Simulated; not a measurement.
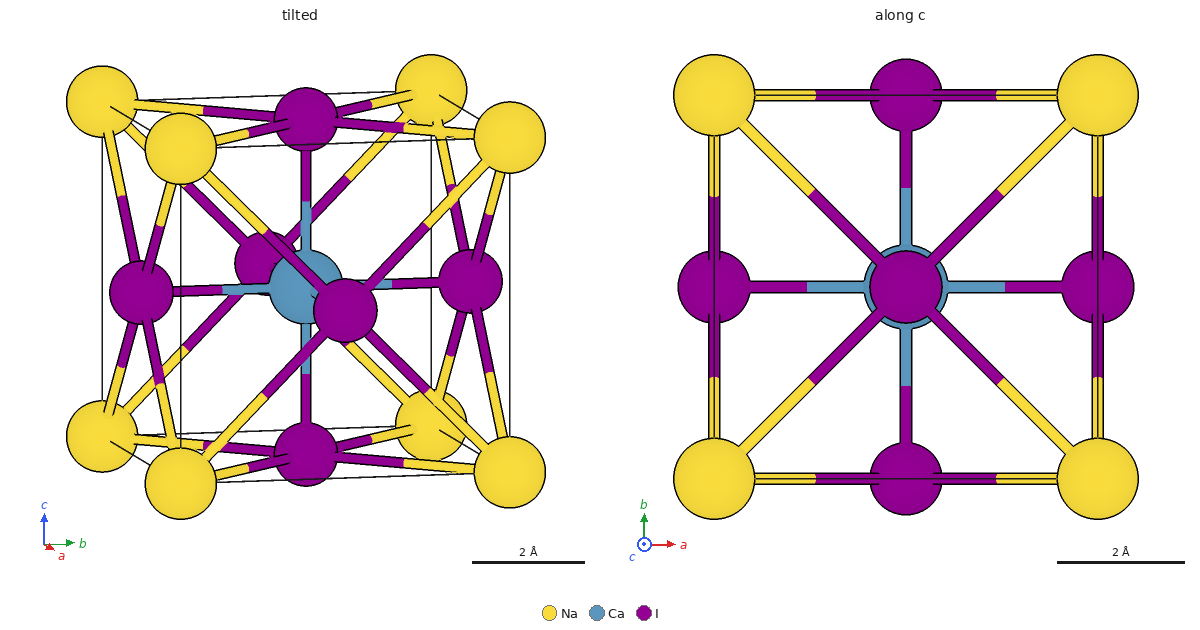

Drawn in the ball-and-stick manner and seen slightly off an axis and along the c axis. The wireframe shows the conventional unit cell.

NaCaI3, cubic perovskite, space group Pm-3m (No. 221), a = 6.065 Å, b = 6.065 Å, c = 6.065 Å, α = 90.00°, β = 90.00°, γ = 90.00°. The model was built from a structure type filled with these elements by a generator (whether the compound takes this form wasn't checked). The cell was then strained or its atoms displaced on purpose. It was run through an electronic-structure code as a DFT input.

This one geometry was computed with an electronic-structure code (DFT, plane waves, PAW) at three levels of theory: PBE, r2SCAN and HSE06. It was relaxed with r2SCAN and then strained.

Q: How does the band gap change with the level of theory?

A: PBE: a gap of 2.39 eV, indirect; r2SCAN: a gap of 3.06 eV, indirect; HSE06: a gap of 3.33 eV, indirect.

Q: Collect the results in a table.

A:
| level | cutoff (eV) | k-mesh of the run's cell | gap (eV) | pressure (GPa) |
| --- | --- | --- | --- | --- |
| PBE | 420 | 4×4×4 | 2.39 | 0.7 |
| r2SCAN | 500 | 4×4×4 | 3.06 | 0.5 |
| HSE06 | 420 | 2×2×2 | 3.33 | 0.7 |

Gaps are taken on the k-mesh, the band path or extra points of each run.

Wall time of the runs with 5 atoms in the input: PBE single point, 3.5 s; r2SCAN single point, 7.6 s; HSE06 single point, 45 s. They ran on 2 threads of Intel Xeon Platinum 8375C (Ice Lake). Each time covers all that its run computed. The hosts were shared with other jobs. The program was a development build.
